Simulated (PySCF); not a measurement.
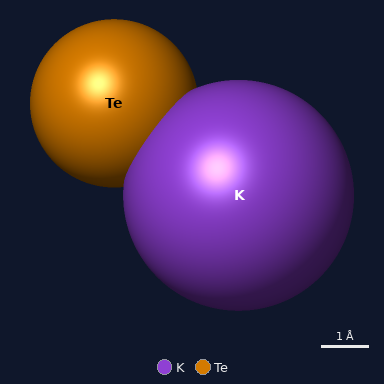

A diatomic species, drawn at its HF/STO-3G (UHF) bond length. The species has charge +1 and is a spin triplet. Singly occupied orbitals: π↑↑. Program: PySCF 2.14.0; non-relativistic.

Give the equilibrium distance and the harmonic wavenumber with B97-3/STO-3G (UKS); CCSD/STO-3G (UHF); HF/STO-3G (UHF); MP2/STO-3G (UHF); PBE/STO-3G (UKS); PBE0/STO-3G (UKS); SCS-MP2/STO-3G (UHF); r2SCANh/STO-3G (UKS).

The species is KTe⁺.

```json
{"level": "B97-3/STO-3G (UKS)", "r_e (Å)": "3.338", "ω_e (cm⁻¹)": "179"}
{"level": "CCSD/STO-3G (UHF)", "r_e (Å)": "3.331", "ω_e (cm⁻¹)": "192"}
{"level": "HF/STO-3G (UHF)", "r_e (Å)": "3.345", "ω_e (cm⁻¹)": "187"}
{"level": "MP2/STO-3G (UHF)", "r_e (Å)": "3.334", "ω_e (cm⁻¹)": "191"}
{"level": "PBE/STO-3G (UKS)", "r_e (Å)": "3.332", "ω_e (cm⁻¹)": "176"}
{"level": "PBE0/STO-3G (UKS)", "r_e (Å)": "3.322", "ω_e (cm⁻¹)": "180"}
{"level": "SCS-MP2/STO-3G (UHF)", "r_e (Å)": "3.335", "ω_e (cm⁻¹)": "191"}
{"level": "r2SCANh/STO-3G (UKS)", "r_e (Å)": "3.332", "ω_e (cm⁻¹)": "180"}
```

The run warned: fragment energies failed.
